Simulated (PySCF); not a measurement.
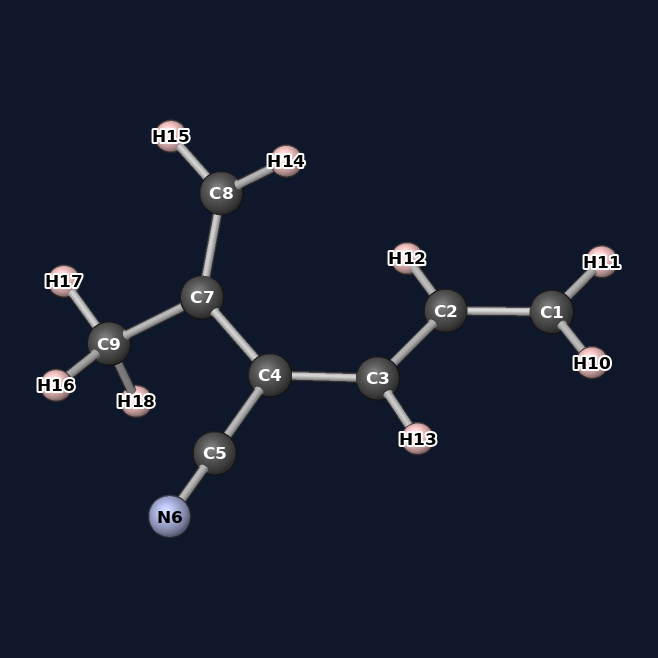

The questions are on isotropic NMR shieldings of the H atoms. Geometry: an end point of a reaction path computed with GFN2-xTB. Level of theory: GIAO PBE0/pcSseg-1 NMR shielding, non-relativistic, gas phase (PySCF 2.14.0).

Give the isotropic NMR shieldings of the H atoms atom by atom.

```json
{"atom": "H10", "σ (ppm)": "25.75"}
{"atom": "H11", "σ (ppm)": "25.90"}
{"atom": "H12", "σ (ppm)": "24.46"}
{"atom": "H13", "σ (ppm)": "24.70"}
{"atom": "H14", "σ (ppm)": "26.43"}
{"atom": "H15", "σ (ppm)": "26.04"}
{"atom": "H16", "σ (ppm)": "29.01"}
{"atom": "H17", "σ (ppm)": "29.76"}
{"atom": "H18", "σ (ppm)": "29.83"}
```

Timing: the PBE0/pcSseg-1 NMR shielding run behind this (18 atoms in its input) took 44 s of wall time on one thread of Intel Xeon Platinum 8375C, with a peak memory of 0.89 GiB. The host was shared with other jobs.
